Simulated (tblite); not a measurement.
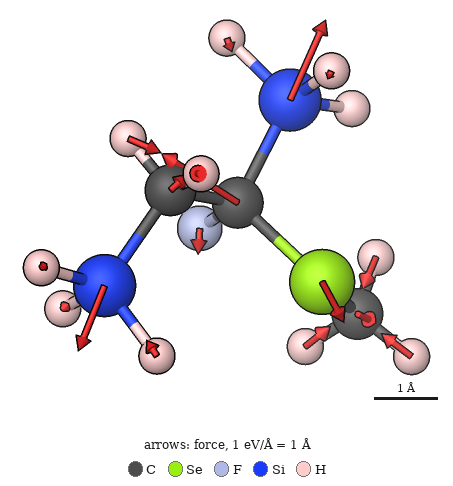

Starting geometry of C₃H₁₁FSeSi₂ with the computed forces as red arrows. The picture is a ball-and-stick view, seen at a tilt.

These are results of GFN2-xTB geometry optimisation, gas phase (tblite), not measurements. 

**What follows when this structure is relaxed?**

It isn't relaxed: the largest force vector, on a C atom, is 1.66 eV/Å. The final displacements have little in common with the starting forces (cosine between the two patterns 0.16). The atom that moves furthest after the best rigid fit is an H atom (0.83 Å). By element the largest moves are H 0.83 Å, Se 0.36 Å, C 0.20 Å, F 0.18 Å, Si 0.14 Å. Among the contacts that change: Se–Si 3.572 → 3.467 Å, C–Se 1.946 → 2.001 Å, C–Si 1.876 → 1.928 Å, C–C 1.549 → 1.515 Å. Bond angles that change, for instance: Se–C–F 111.7° → 105.4°, Si–C–C 108.7° → 113.0°, C–Se–C 95.3° → 98.8°. Among other motions, groups turn about C–Se by about 25°. Over 153 geometry steps the energy falls by 19.8 kJ/mol. Cost: 2.1 s on 1 thread of Intel(R) Xeon(R) Processor, with other jobs on the host.
